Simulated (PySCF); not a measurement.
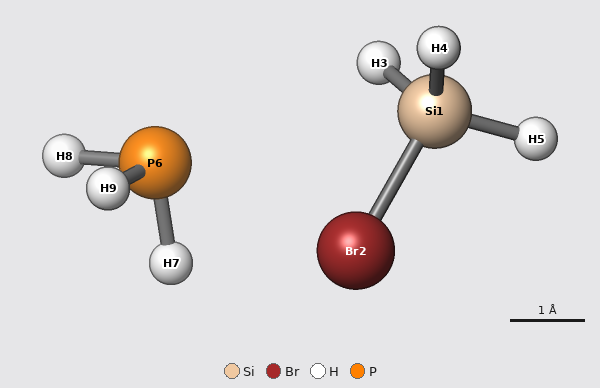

*The structure as given in the input (ball-and-stick view, seen at a tilt; atoms are numbered from 1 in the order of the input).*

Bond lengths as drawn: Br–Si 2.24 Å, H–P 1.43 Å and H–Si 1.49 Å.

**SiPH$_{6}$Br: NMR shielding calculation**

SiPH$_{6}$Br, computed with GIAO PBE0/pcSseg-2 NMR shielding, non-relativistic, gas phase (PySCF 2.14.0).

The geometry comes from this level: PBE0-D3(BJ)/def2-SVPD. Figures and captions count atoms from 1; the log counts them from 0 in places.

The input:
```
{"job": {"kind": "nmr", "xc": "PBE0", "basis": "pcSseg-2"}, "charge": 0, "multiplicity": 1, "parts": [{"atoms": "0-4", "charge": 0, "multiplicity": 1}, {"atoms": "5-8", "charge": 0, "multiplicity": 1}]}
Si    -0.267431     0.376420     0.038067
Br     1.183555    -1.323343     0.184248
H     -1.149062     0.131461    -1.132196
H     -1.047729     0.414036     1.303825
H      0.520685     1.626639    -0.130679
P     -0.850344    -2.944149    -2.490920
H      0.501145    -3.081931    -2.927472
H     -1.346323    -3.887281    -3.443972
H     -0.710228    -3.924055    -1.463409
```

The first line tells a small driver script what to run in PySCF; the rest is the geometry in Å.

Run on 1 CPU thread, shared host.

Command:
```bash
OMP_NUM_THREADS=1 python <driver script> task.json out
```

Log:
```
coarse grid: 34992 points
cycle   1  E = -3208.1235345947  dE = -1.535e+00  |g| = 9.383e-01  |ddm| = 2.093e+00
cycle   2  E = -3208.1330662378  dE = -9.532e-03  |g| = 5.597e-01  |ddm| = 3.394e-01
cycle   3  E = -3208.1464137249  dE = -1.335e-02  |g| = 9.520e-02  |ddm| = 1.794e-01
cycle   4  E = -3208.1470389326  dE = -6.252e-04  |g| = 1.246e-02  |ddm| = 4.331e-02
cycle   5  E = -3208.1470757049  dE = -3.677e-05  |g| = 1.826e-03  |ddm| = 1.174e-02
cycle   6  E = -3208.1470763742  dE = -6.693e-07  |g| = 4.740e-04  |ddm| = 1.454e-03
final grid: 69160 points
cycle   7  E = -3208.1470705667  dE = -4.924e-08  |g| = 5.786e-04  |ddm| = 1.445e-03
cycle   8  E = -3208.1470705376  dE =  2.916e-08  |g| = 7.335e-04  |ddm| = 9.884e-04
cycle   9  E = -3208.1470706393  dE = -1.018e-07  |g| = 3.760e-05  |ddm| = 5.057e-04
cycle  10  E = -3208.1470706396  dE = -2.369e-10  |g| = 3.947e-06  |ddm| = 3.140e-05
converged SCF energy = -3208.1470706396

GIAO shielding tensors (ppm)
atom      isotropic    diamagn.    paramagn.     s11        s22        s33       span
  0 Si     376.947     876.837    -499.890    340.425    352.272    438.144     97.719
  1 Br    2793.408    3126.252    -332.843   2758.395   2782.471   2839.358     80.963
  2 H       25.769      27.767      -1.997     21.032     25.685     30.591      9.560
  3 H       26.184      28.091      -1.907     22.248     23.798     32.506     10.257
  4 H       26.177      28.085      -1.907     22.132     23.844     32.556     10.423
  5 P      569.423     966.004    -396.582    526.369    586.103    595.795     69.426
  6 H       29.068      28.995       0.074     24.152     28.316     34.737     10.585
  7 H       29.162      26.789       2.373     24.605     25.605     37.275     12.670
  8 H       29.074      29.033       0.041     24.138     28.373     34.710     10.573

== part 1 alone, relaxed ==
coarse grid: 21160 points
cycle   1  E = -2865.1019221269  dE = -1.351e+00  |g| = 9.316e-01  |ddm| = 1.712e+00
cycle   2  E = -2865.1097407138  dE = -7.819e-03  |g| = 5.543e-01  |ddm| = 2.931e-01
cycle   3  E = -2865.1223252939  dE = -1.258e-02  |g| = 9.193e-02  |ddm| = 1.672e-01
cycle   4  E = -2865.1229556754  dE = -6.304e-04  |g| = 1.351e-02  |ddm| = 4.390e-02
cycle   5  E = -2865.1230034006  dE = -4.773e-05  |g| = 1.721e-03  |ddm| = 1.144e-02
cycle   6  E = -2865.1230038196  dE = -4.190e-07  |g| = 7.001e-04  |ddm| = 1.710e-03
final grid: 41120 points
cycle   7  E = -2865.1229933375  dE =  3.638e-10  |g| = 9.450e-04  |ddm| = 1.510e-03
cycle   8  E = -2865.1229932715  dE =  6.601e-08  |g| = 1.234e-03  |ddm| = 1.471e-03
cycle   9  E = -2865.1229934889  dE = -2.174e-07  |g| = 4.345e-05  |ddm| = 7.376e-04
cycle  10  E = -2865.1229934894  dE = -5.762e-10  |g| = 2.843e-06  |ddm| = 5.129e-05
converged SCF energy = -2865.1229934894

GIAO shielding tensors (ppm)
atom      isotropic    diamagn.    paramagn.     s11        s22        s33       span
  0 Si     379.754     876.079    -496.325    349.895    349.988    439.379     89.484
  1 Br    2813.898    3124.354    -310.456   2777.105   2777.276   2887.314    110.209
  2 H       26.135      27.597      -1.462     22.133     24.017     32.256     10.122
  3 H       26.135      27.621      -1.486     22.133     24.017     32.256     10.123
  4 H       26.135      27.584      -1.449     22.131     24.017     32.257     10.126

== part 2 alone, relaxed ==
coarse grid: 3488 points
cycle   1  E = -343.0165696605  dE = -1.948e-01  |g| = 1.069e-01  |ddm| = 1.193e+00
cycle   2  E = -343.0181685547  dE = -1.599e-03  |g| = 5.586e-02  |ddm| = 1.831e-01
cycle   3  E = -343.0191718437  dE = -1.003e-03  |g| = 2.216e-02  |ddm| = 8.380e-02
cycle   4  E = -343.0192660557  dE = -9.421e-05  |g| = 1.563e-03  |ddm| = 1.892e-02
cycle   5  E = -343.0192665459  dE = -4.902e-07  |g| = 1.381e-04  |ddm| = 1.824e-03
final grid: 28048 points
cycle   6  E = -343.0233865747  dE = -1.164e-05  |g| = 1.946e-03  |ddm| = 1.307e-02
cycle   7  E = -343.0233869129  dE = -3.382e-07  |g| = 1.717e-03  |ddm| = 3.483e-03
cycle   8  E = -343.0233875772  dE = -6.643e-07  |g| = 7.395e-05  |ddm| = 1.577e-03
cycle   9  E = -343.0233875785  dE = -1.275e-09  |g| = 2.873e-05  |ddm| = 8.319e-05
cycle  10  E = -343.0233875787  dE = -1.966e-10  |g| = 2.923e-06  |ddm| = 1.952e-05
converged SCF energy = -343.0233875787

GIAO shielding tensors (ppm)
atom      isotropic    diamagn.    paramagn.     s11        s22        s33       span
  0 P      575.858     965.479    -389.621    534.391    596.590    596.593     62.202
  1 H       29.204      29.447      -0.243     25.198     26.174     36.241     11.043
  2 H       29.204      29.446      -0.242     25.198     26.174     36.241     11.043
  3 H       29.204      29.440      -0.236     25.198     26.174     36.241     11.043
```

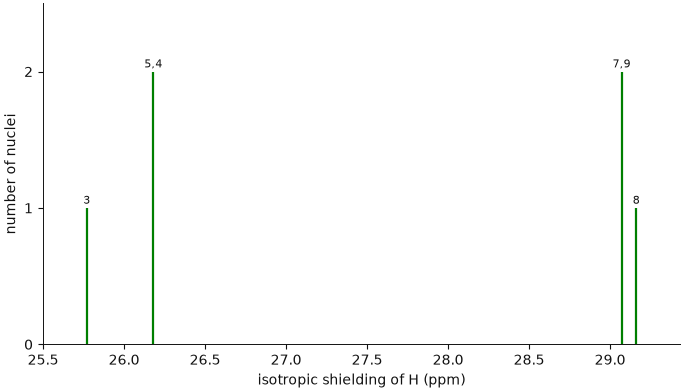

*Isotropic shieldings of the hydrogen nuclei in this fixed geometry, labelled by atom number; shielding grows to the right, so chemical shift grows to the left.*

The least shielded is H3 (25.8 ppm), the most shielded H8 (29.2 ppm).

Results in brief:

| quantity | value |
| --- | --- |
| outcome | converged |
| total energy | −3208.147071 hartree |
| HOMO | −7.75 eV |
| LUMO | −0.47 eV |
| dipole moment | 0.91 D |
| isotropic shielding, Si | 376.9 ppm |
| isotropic shielding, Br | 2793.4 ppm |
| isotropic shielding, H | 25.8 to 29.2 ppm |
| isotropic shielding, P | 569.4 ppm |
| wall time | 33 s |
| peak memory | 0.89 GiB |

Notes:

Spin–orbit coupling is left out, which matters for the heavy atoms.

Hardware: one thread of Arm Neoverse V1. The machine was shared with other jobs.
